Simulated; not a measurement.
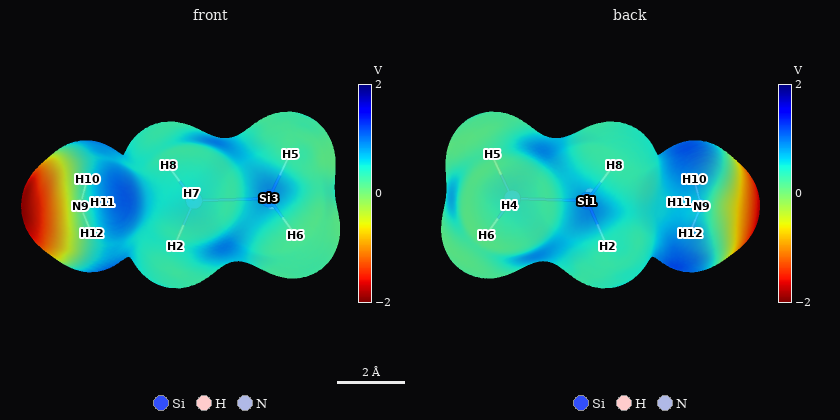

*H6Si2···NH3. The electrostatic potential painted on the density surface at 0.002 e/bohr³, seen from the front and from behind; the colour scale runs from red (negative) to blue (positive).*

The calculation used an electronic-structure code, RKS PBE/cc-pVDZ.

```xyz
12

Si    0.2996    0.0081   -0.0059
H     0.3688   -0.3985    1.4459
Si    2.4760    0.0308   -0.9152
H     3.0853   -1.3496   -0.8541
H     2.4395    0.4771   -2.3570
H     3.3587    0.9799   -0.1402
H    -0.3221    1.3802   -0.1052
H    -0.5670   -0.9763   -0.7535
N    -2.9884   -0.0453    1.4281
H    -2.8971   -0.6244    0.5793
H    -2.6790    0.8922    1.1291
H    -2.2311   -0.3742    2.0462
```

Describe the electrostatic potential map.

The most negative region (about −1.9 V) lies over N9, the most positive (about +1.2 V) over H10, H11 and H12. N9 is a likely acceptor of a hydrogen bond.

Timing: the PBE/cc-pVDZ relaxation behind this (12 atoms in its input) took 15 s of wall time on 2 threads of Intel Xeon Platinum 8175M (Skylake/Cascade Lake), with a peak memory of 0.15 GiB. The host was shared, so the time is rough. The program was a development build.
